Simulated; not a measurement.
## Geometry relaxation, with input and output: ZnO (part 1 of 2)

The run: geometry relaxation of ZnO (slab, 4 atoms in the cell). Method and program: DFT PBE+D3(BJ), scalar-relativistic, plane waves, PAW, PAW set soft_1, no spin polarisation.

The input holds or restrains some coordinates. Forces given for the steps count only the free coordinates.

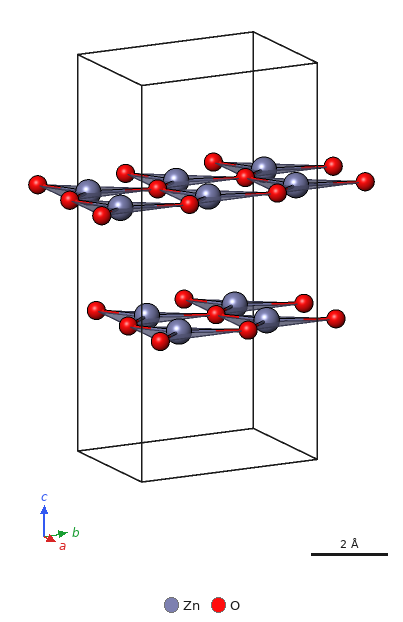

*The input geometry (polyhedral view of the 2 × 2 repeat of the cell, with the vacuum cut short, seen slightly off an axis; polyhedra are completed across the faces of the cell). An atom can appear more than once, as a periodic image.*

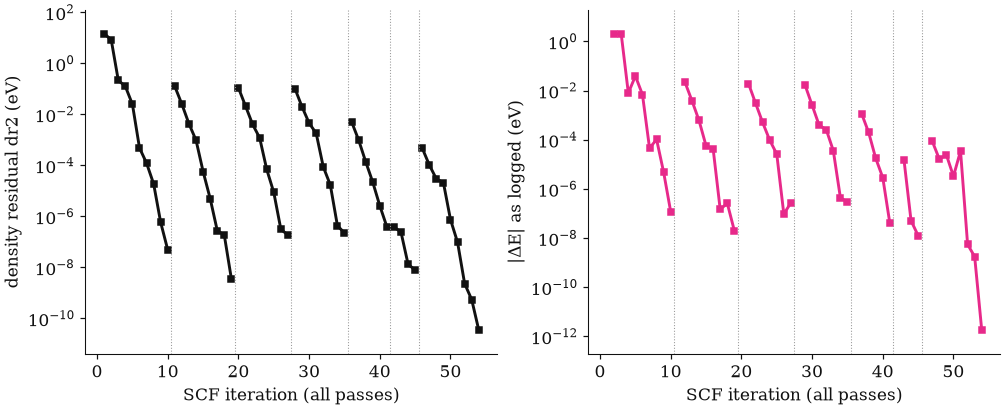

*Convergence of the self-consistent field: density residual dr2 and size of the energy change against the SCF iteration. The dotted lines part the SCF passes of the relaxation: geometry steps, rejected trials and re-solves on a re-selected basis.*

The 7 passes take 4 to 10 iterations each, 54 in all.

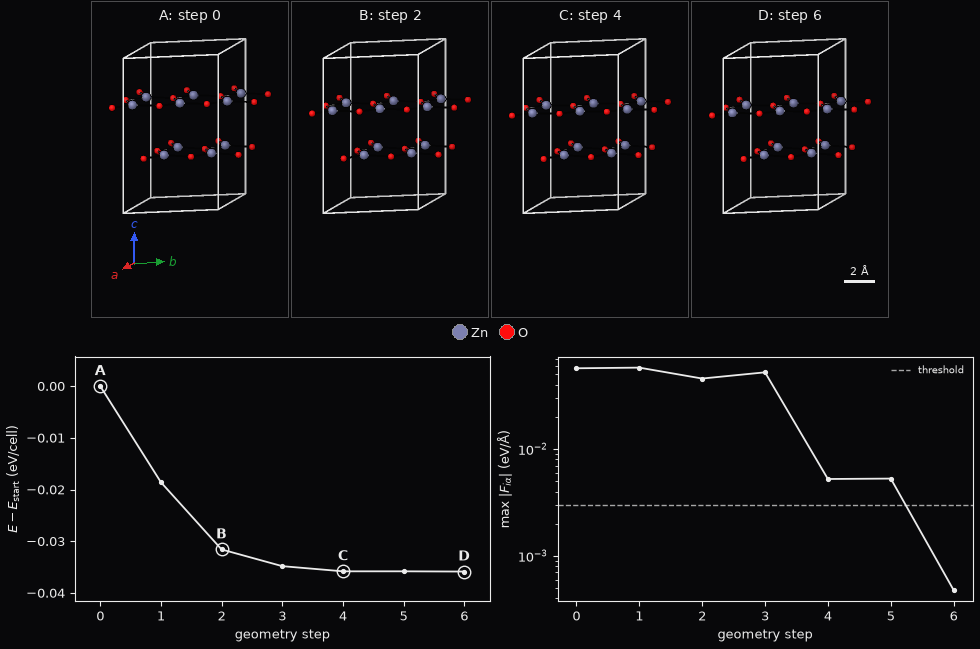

*Frames of the restrained relaxation (ball-and-stick view of the 2 × 2 repeat of the cell, with the vacuum cut short, with bonded neighbours outside it, seen slightly off an axis) above the curves, on which the letters mark them (the first geometry is step 0 here and step 1 in the log).*

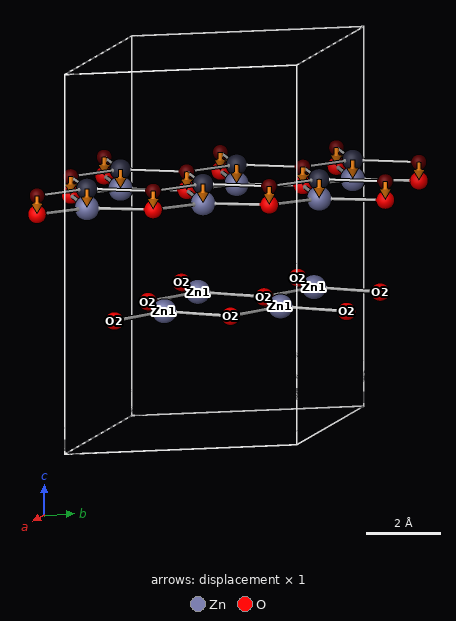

*Start (faint) and end (solid) with the displacements as orange arrows, at true length (ball-and-stick view of the 2 × 2 repeat of the cell, with the vacuum cut short, with bonded neighbours outside it, seen slightly off an axis).*

Over 6 geometry steps the energy falls by 35.9 meV per cell of the calculation. Largest force component: 0.057 eV/Å at the start, 0.00048 eV/Å at the end. The largest move is that of Zn3, 0.54 Å. Largest moves by element: Zn 0.54 Å, O 0.52 Å. The lattice vectors keep their values. (Atoms are counted from 1 in the order of the input.)

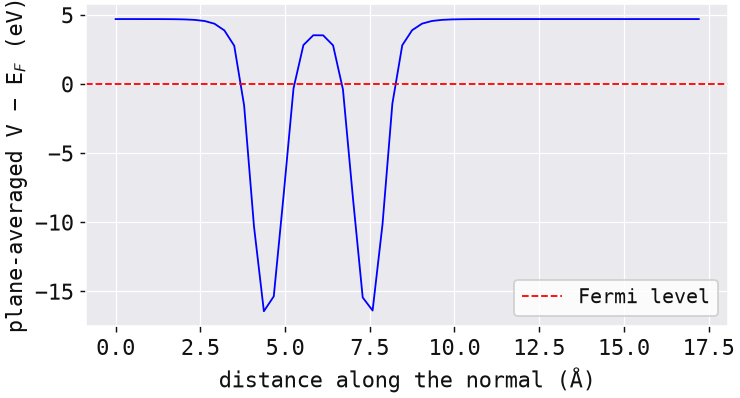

*Plane average of the electrostatic potential energy of an electron across the cell, from the Fermi level.*

The vacuum level lies 4.71 eV above the Fermi level.

The input and output of the run follow.

**Input file**
```yaml
crystal:
  lattice:
    - [3.2718507662, 0.0, 0.0]
    - [-1.6359253831, 2.8335058809, 0.0]
    - [0.0, 0.0, 17.5]
  atoms:
    - { symbol: Zn, position: [0.3333333333, 0.6666666667, 0.2571428571] }
    - { symbol: O, position: [0.6666666667, 0.3333333333, 0.2555928178] }
    - { symbol: Zn, position: [0.3333333333, 1.0, 0.456623514] }
    - { symbol: O, position: [0.6666666667, 0.6666666667, 0.4581699543] }
basis:
  ecutwfc: 420
kpoints:
  mp_grid: { grid: [9, 9, 1] }
hamiltonian:
  xc: pbe
  pseudopotentials: { kind: paw, paw: { folder: soft_1 } }
  dispersion: d3bj
scf:
  occupations: { method: gaussian, width: 0.05 }
output:
  forces: true
  eigenvalues: true
relax:
  adjacent_minimum: "off"
  f_tol: 0.003
  max_steps: 20
  constraints: [{ site: 0 }, { sites: [1, 2, 3], fix: xy }]
efield:
  axis: 3
  dipole_correction: true
  ramp_width: 0.04
```

Launched with:
```bash
dft run input.yaml --threads 1 --pin off --max-ram 3072MiB --backend cpu --events-out ev --progress --plain --runs-dir out
```

**What the program printed**
```
Engine: dft, aarch64-unknown-linux-gnu
Pseudopotentials: kind: paw
Pseudopotential: Zn, paw, valence charge 12, recommended cutoff 420 eV (normal), [file]
Pseudopotential: O, paw, valence charge 6, recommended cutoff 420 eV (normal), [file]
Functional definition: PBE
  parameter kappa = 0.804
  parameter beta = 0.06672455060314922
  exchange = pbe_x(kappa = kappa, mu = beta*pi^2/3)
  correlation = pbe_c(beta = beta)
Crystal: 4 atoms, lattice volume = 162.239 Å³
Basis set: ecut = 420 eV, 3227 PW (Γ), exchange–correlation on 48×48×240 points (8 copies of the dense FFT grid, shifted against one another)
Bands: 22, of which v1, the nominal top of the filled ones, is band 18 counted from 1 (17 counted from 0)
Symmetry: 1 space group operations
k-points: 41 of 81 (time reversal used)
Non-local potential: Zn, projectors of the file, l = 0: 2, l = 1: 2, l = 2: 3, l = 3: 1
Non-local potential: O, projectors of the file, l = 0: 2, l = 1: 2, l = 2: 1
PAW form: soft (Blöchl's): semilocal exchange-correlation on the pseudo side does not see the compensation charge
PAW one-centre angular grid: Zn, 590 points (default); XC on 64 Gauss nodes
PAW one-centre angular grid: O, 110 points (default); XC on 64 Gauss nodes
Initial density: superposition of atomic densities (neutral atoms: chi_scale 0, normalization atom)
Initial wavefunctions: pseudopotential atomic-orbital guess
Functional: x = pbe(κ = 0.804, μ = 0.2195149727645171), c = pbe(β = 0.06672455060314922)
SCF iter   1: F=—  HF=-7777.402190 eV  |F-HF|=—  |Δ(HF+E_count)|=         —  Δρ=8.97e-2  dr2=1.49e1  ethr=3.10e-3  p=0.000 e·Å  D=3.99e-6 V/Å  ΔV_dip=-0.00 eV  dr2_dipole=2.17e-9  V_vac-E_F(+/−)=6.86/6.86 eV  ⟨swp⟩=6.5  Hψ=5038  notcnv=0
efield: sawtooth ramp at fractional position 0.8369 (placed from the atoms, in the widest stretch of the axis that holds none; the zero of the levels goes with the place), width 0.0400; the density the first Hamiltonian is built on has a dipole p = 0.000 e·Å; the dipole correction subtracts the counter field D = 3.99e-6 V/Å, which shifts the + side's vacuum level by -0.00 eV against the − side's; the planar-averaged density in the ramp window peaks in size at 5.1e-6 e/Å³
preconditioner: auto → none  [insulator: Δε(μ)=2.281 eV  Ē_g=11.582 eV  σ=0.050 eV  W_gap=1.00  n_scr=10 (ndim 8)  ℏωp=17.5 eV  f_vac=0.590  D(μ)=0.00/eV (n_scr^D=0)  ε∞_Penn≈3.3]
SCF iter   2: F=—  HF=-7775.295849 eV  |F-HF|=—  |Δ(HF+E_count)|=    2.11e0  Δρ=8.70e-2  dr2=8.42e0  ethr=3.10e-3  p=0.000 e·Å  D=3.88e-5 V/Å  ΔV_dip=-0.00 eV  dr2_dipole=3.46e-9  V_vac-E_F(+/−)=3.86/3.86 eV  ⟨swp⟩=4.0  Hψ=2817  notcnv=0
SCF iter   3: F=—  HF=-7773.356271 eV  |F-HF|=—  |Δ(HF+E_count)|=    1.94e0  Δρ=1.30e-2  dr2=2.17e-1  ethr=3.10e-3  p=0.000 e·Å  D=1.56e-5 V/Å  ΔV_dip=-0.00 eV  dr2_dipole=3.25e-9  V_vac-E_F(+/−)=5.09/5.09 eV  ⟨swp⟩=3.0  Hψ=2276  notcnv=0
SCF iter   4: F=—  HF=-7773.348259 eV  |F-HF|=—  |Δ(HF+E_count)|=   8.01e-3  Δρ=1.07e-2  dr2=1.26e-1  ethr=6.04e-4  p=-0.000 e·Å  D=-1.18e-4 V/Å  ΔV_dip=0.00 eV  dr2_dipole=1.10e-7  V_vac-E_F(+/−)=4.48/4.47 eV  ⟨swp⟩=2.9  Hψ=2147  notcnv=0
SCF iter   5: F=—  HF=-7773.308926 eV  |F-HF|=—  |Δ(HF+E_count)|=   3.93e-2  Δρ=3.28e-3  dr2=2.49e-2  ethr=3.50e-4  p=0.000 e·Å  D=2.54e-5 V/Å  ΔV_dip=-0.00 eV  dr2_dipole=6.11e-10  V_vac-E_F(+/−)=4.46/4.46 eV  ⟨swp⟩=2.2  Hψ=1743  notcnv=0
SCF iter   6: F=—  HF=-7773.302019 eV  |F-HF|=—  |Δ(HF+E_count)|=   6.91e-3  Δρ=6.78e-4  dr2=4.87e-4  ethr=6.91e-5  p=-0.000 e·Å  D=-5.98e-6 V/Å  ΔV_dip=0.00 eV  dr2_dipole=6.15e-9  V_vac-E_F(+/−)=4.64/4.64 eV  ⟨swp⟩=2.4  Hψ=1571  notcnv=0
SCF iter   7: F=—  HF=-7773.302065 eV  |F-HF|=—  |Δ(HF+E_count)|=   4.60e-5  Δρ=1.46e-4  dr2=1.23e-4  ethr=1.35e-6  p=0.000 e·Å  D=9.03e-5 V/Å  ΔV_dip=-0.00 eV  dr2_dipole=2.81e-8  V_vac-E_F(+/−)=4.62/4.62 eV  ⟨swp⟩=2.0  Hψ=1556  notcnv=0
SCF iter   8: F=—  HF=-7773.301963 eV  |F-HF|=—  |Δ(HF+E_count)|=   1.03e-4  Δρ=8.80e-5  dr2=1.89e-5  ethr=3.41e-7  p=0.000 e·Å  D=8.83e-6 V/Å  ΔV_dip=-0.00 eV  dr2_dipole=2.05e-9  V_vac-E_F(+/−)=4.63/4.63 eV  ⟨swp⟩=3.0  Hψ=1588  notcnv=0
SCF iter   9: F=—  HF=-7773.301958 eV  |F-HF|=—  |Δ(HF+E_count)|=   4.73e-6  Δρ=1.61e-5  dr2=5.80e-7  ethr=5.26e-8  p=0.000 e·Å  D=5.41e-5 V/Å  ΔV_dip=-0.00 eV  dr2_dipole=5.70e-9  V_vac-E_F(+/−)=4.62/4.63 eV  ⟨swp⟩=2.7  Hψ=1505  notcnv=0
SCF iter  10: F=-7773.301958 eV  HF=-7773.301958 eV  |F-HF|=3.38e-8  |Δ(HF+E_count)|=   1.17e-7  Δρ=5.84e-6  dr2=4.84e-8  ethr=6.25e-10  p=0.000 e·Å  D=1.20e-5 V/Å  ΔV_dip=-0.00 eV  dr2_dipole=1.16e-9  V_vac-E_F(+/−)=4.62/4.62 eV  ⟨swp⟩=7.0  Hψ=4651  notcnv=0
SCF 1 converged in 10 iterations: F = -7773.301958 eV  dr2 = 4.84e-8
  greatest PAW one-centre occupation: 0.988 electrons in one spin orbital (limit 2), on the Zn atom at site 2 (counted from 0), in its partial waves of l = 2
relax step   1: F+E_penalty+E_count = -7773.30195773 eV  Δ(F+E_penalty+E_count) = +0.000e0 eV  max|allowed force component| = 5.710e-2 eV/Å  Δτ_max = 0.0000 Å  (10 SCF iters, dr2 threshold 2.25e-7 eV, accepted)
Initial density: handed on by an earlier stage of this run
Initial wavefunctions: those handed on with the density
iter 1 solved again at ethr=3.44e-4 eV; its pass at ethr=3.10e-3 eV (dr2=1.24e-1 eV) is discarded
SCF iter   1: F=—  HF=-7773.346519 eV  |F-HF|=—  |Δ(HF+E_count)|=         —  Δρ=9.15e-3  dr2=1.25e-1  ethr=3.44e-4  p=0.000 e·Å  D=1.57e-5 V/Å  ΔV_dip=-0.00 eV  dr2_dipole=1.41e-3  V_vac-E_F(+/−)=4.66/4.66 eV  ⟨swp⟩=1.0  Hψ=5076  notcnv=0
efield: sawtooth ramp at fractional position 0.8369 (handed on by an earlier solve), width 0.0400; the density the first Hamiltonian is built on has a dipole p = 0.000 e·Å; the dipole correction subtracts the counter field D = 1.57e-5 V/Å, which shifts the + side's vacuum level by -0.00 eV against the − side's; the planar-averaged density in the ramp window peaks in size at 9.6e-6 e/Å³
preconditioner: auto → none  [insulator: Δε(μ)=1.180 eV  Ē_g=11.162 eV  σ=0.050 eV  W_gap=1.00  n_scr=10 (ndim 8)  ℏωp=17.5 eV  f_vac=0.624  D(μ)=0.00/eV (n_scr^D=0)  ε∞_Penn≈3.5]
SCF iter   2: F=—  HF=-7773.323946 eV  |F-HF|=—  |Δ(HF+E_count)|=   2.26e-2  Δρ=4.06e-3  dr2=2.50e-2  ethr=3.44e-4  p=0.025 e·Å  D=2.81e-2 V/Å  ΔV_dip=-0.49 eV  dr2_dipole=2.25e-3  V_vac-E_F(+/−)=4.10/4.59 eV  ⟨swp⟩=3.6  Hψ=2501  notcnv=0
SCF iter   3: F=—  HF=-7773.320032 eV  |F-HF|=—  |Δ(HF+E_count)|=   3.91e-3  Δρ=2.48e-3  dr2=4.29e-3  ethr=6.95e-5  p=-0.001 e·Å  D=-9.87e-4 V/Å  ΔV_dip=0.02 eV  dr2_dipole=1.16e-5  V_vac-E_F(+/−)=4.58/4.56 eV  ⟨swp⟩=3.5  Hψ=2113  notcnv=0
SCF iter   4: F=—  HF=-7773.320647 eV  |F-HF|=—  |Δ(HF+E_count)|=   6.15e-4  Δρ=1.01e-3  dr2=9.74e-4  ethr=1.19e-5  p=-0.000 e·Å  D=-2.08e-4 V/Å  ΔV_dip=0.00 eV  dr2_dipole=2.51e-5  V_vac-E_F(+/−)=4.60/4.59 eV  ⟨swp⟩=2.8  Hψ=1699  notcnv=0
SCF iter   5: F=—  HF=-7773.320590 eV  |F-HF|=—  |Δ(HF+E_count)|=   5.67e-5  Δρ=2.61e-4  dr2=5.76e-5  ethr=2.71e-6  p=-0.004 e·Å  D=-4.10e-3 V/Å  ΔV_dip=0.07 eV  dr2_dipole=1.14e-7  V_vac-E_F(+/−)=4.63/4.56 eV  ⟨swp⟩=2.1  Hψ=1574  notcnv=0
SCF iter   6: F=—  HF=-7773.320548 eV  |F-HF|=—  |Δ(HF+E_count)|=   4.23e-5  Δρ=4.93e-5  dr2=5.02e-6  ethr=1.60e-7  p=-0.004 e·Å  D=-4.95e-3 V/Å  ΔV_dip=0.09 eV  dr2_dipole=1.02e-6  V_vac-E_F(+/−)=4.64/4.55 eV  ⟨swp⟩=2.1  Hψ=1591  notcnv=0
SCF iter   7: F=—  HF=-7773.320548 eV  |F-HF|=—  |Δ(HF+E_count)|=   1.46e-7  Δρ=1.99e-5  dr2=2.81e-7  ethr=1.40e-8  p=-0.004 e·Å  D=-4.55e-3 V/Å  ΔV_dip=0.08 eV  dr2_dipole=8.67e-12  V_vac-E_F(+/−)=4.64/4.56 eV  ⟨swp⟩=2.0  Hψ=1556  notcnv=0
iter 8 did not close the SCF: its close was put off until two iterations running show no level that it waits for move by more than its bar (scf_convergence_deferred on its scf_iter line)
SCF iter   8: F=-7773.320548 eV  HF=-7773.320548 eV  |F-HF|=1.32e-7  |Δ(HF+E_count)|=   2.63e-7  Δρ=1.29e-5  dr2=1.83e-7  ethr=5.66e-10  p=-0.004 e·Å  D=-4.53e-3 V/Å  ΔV_dip=0.08 eV  dr2_dipole=1.76e-9  V_vac-E_F(+/−)=4.64/4.56 eV  ⟨swp⟩=8.3  Hψ=4269  notcnv=0
SCF iter   9: F=-7773.320548 eV  HF=-7773.320548 eV  |F-HF|=3.53e-10  |Δ(HF+E_count)|=   2.00e-8  Δρ=2.06e-6  dr2=3.57e-9  ethr=5.08e-10  p=-0.004 e·Å  D=-4.52e-3 V/Å  ΔV_dip=0.08 eV  dr2_dipole=2.73e-11  V_vac-E_F(+/−)=4.64/4.56 eV  ⟨swp⟩=2.8  Hψ=3758  notcnv=0
SCF 2 converged in 9 iterations: F = -7773.320548 eV  dr2 = 3.57e-9
relax step   2: F+E_penalty+E_count = -7773.32054779 eV  Δ(F+E_penalty+E_count) = -1.859e-2 eV  max|allowed force component| = 5.791e-2 eV/Å  Δτ_max = 0.1943 Å  (9 SCF iters, dr2 threshold 2.04e-7 eV, accepted)
iter 1 solved again at ethr=3.03e-4 eV; its pass at ethr=3.10e-3 eV (dr2=1.09e-1 eV) is discarded
SCF iter   1: F=—  HF=-7773.355778 eV  |F-HF|=—  |Δ(HF+E_count)|=         —  Δρ=8.92e-3  dr2=1.10e-1  ethr=3.03e-4  p=-0.004 e·Å  D=-4.52e-3 V/Å  ΔV_dip=0.08 eV  dr2_dipole=1.81e-3  V_vac-E_F(+/−)=4.69/4.61 eV  ⟨swp⟩=1.1  Hψ=5059  notcnv=0
efield: sawtooth ramp at fractional position 0.8369 (handed on by an earlier solve), width 0.0400; the density the first Hamiltonian is built on has a dipole p = -0.004 e·Å; the dipole correction subtracts the counter field D = -4.52e-3 V/Å, which shifts the + side's vacuum level by +0.08 eV against the − side's; the planar-averaged density in the ramp window peaks in size at 2.5e-6 e/Å³
preconditioner: auto → none  [insulator: Δε(μ)=1.192 eV  Ē_g=11.180 eV  σ=0.050 eV  W_gap=1.00  n_scr=10 (ndim 8)  ℏωp=17.5 eV  f_vac=0.634  D(μ)=0.00/eV (n_scr^D=0)  ε∞_Penn≈3.4]
SCF iter   2: F=—  HF=-7773.336241 eV  |F-HF|=—  |Δ(HF+E_count)|=   1.95e-2  Δρ=3.96e-3  dr2=2.14e-2  ethr=3.03e-4  p=0.024 e·Å  D=2.73e-2 V/Å  ΔV_dip=-0.48 eV  dr2_dipole=2.58e-3  V_vac-E_F(+/−)=4.15/4.63 eV  ⟨swp⟩=3.3  Hψ=2521  notcnv=0
SCF iter   3: F=—  HF=-7773.333155 eV  |F-HF|=—  |Δ(HF+E_count)|=   3.09e-3  Δρ=2.38e-3  dr2=4.10e-3  ethr=5.95e-5  p=-0.004 e·Å  D=-5.01e-3 V/Å  ΔV_dip=0.09 eV  dr2_dipole=6.72e-5  V_vac-E_F(+/−)=4.63/4.54 eV  ⟨swp⟩=3.2  Hψ=2213  notcnv=0
SCF iter   4: F=—  HF=-7773.333666 eV  |F-HF|=—  |Δ(HF+E_count)|=   5.10e-4  Δρ=1.09e-3  dr2=1.21e-3  ethr=1.14e-5  p=-0.000 e·Å  D=-3.85e-4 V/Å  ΔV_dip=0.01 eV  dr2_dipole=6.77e-5  V_vac-E_F(+/−)=4.62/4.62 eV  ⟨swp⟩=2.9  Hψ=1686  notcnv=0
SCF iter   5: F=—  HF=-7773.333568 eV  |F-HF|=—  |Δ(HF+E_count)|=   9.72e-5  Δρ=2.98e-4  dr2=7.01e-5  ethr=3.37e-6  p=-0.005 e·Å  D=-6.00e-3 V/Å  ΔV_dip=0.11 eV  dr2_dipole=7.97e-7  V_vac-E_F(+/−)=4.67/4.56 eV  ⟨swp⟩=3.0  Hψ=1667  notcnv=0
SCF iter   6: F=—  HF=-7773.333542 eV  |F-HF|=—  |Δ(HF+E_count)|=   2.64e-5  Δρ=8.25e-5  dr2=8.73e-6  ethr=1.95e-7  p=-0.006 e·Å  D=-6.19e-3 V/Å  ΔV_dip=0.11 eV  dr2_dipole=3.54e-9  V_vac-E_F(+/−)=4.67/4.56 eV  ⟨swp⟩=2.8  Hψ=1628  notcnv=0
SCF iter   7: F=—  HF=-7773.333542 eV  |F-HF|=—  |Δ(HF+E_count)|=   9.52e-8  Δρ=2.05e-5  dr2=3.14e-7  ethr=2.42e-8  p=-0.006 e·Å  D=-6.27e-3 V/Å  ΔV_dip=0.11 eV  dr2_dipole=7.43e-9  V_vac-E_F(+/−)=4.67/4.56 eV  ⟨swp⟩=2.3  Hψ=1504  notcnv=0
SCF iter   8: F=-7773.333542 eV  HF=-7773.333542 eV  |F-HF|=1.22e-7  |Δ(HF+E_count)|=   2.76e-7  Δρ=1.36e-5  dr2=1.86e-7  ethr=5.82e-10  p=-0.006 e·Å  D=-6.18e-3 V/Å  ΔV_dip=0.11 eV  dr2_dipole=7.26e-9  V_vac-E_F(+/−)=4.67/4.57 eV  ⟨swp⟩=7.6  Hψ=4444  notcnv=0
SCF 3 converged in 8 iterations: F = -7773.333542 eV  dr2 = 1.86e-7
relax step   3: F+E_penalty+E_count = -7773.33354225 eV  Δ(F+E_penalty+E_count) = -1.299e-2 eV  max|allowed force component| = 4.577e-2 eV/Å  Δτ_max = 0.1940 Å  (8 SCF iters, dr2 threshold 2.10e-7 eV, accepted)
```

Cost: the PBE+D3(BJ) relaxation behind this (4 atoms in its input) needed 98 s of wall time on one thread of Arm Neoverse V2, with a peak memory of 0.42 GiB. The host was shared with other jobs. The program was a development build.
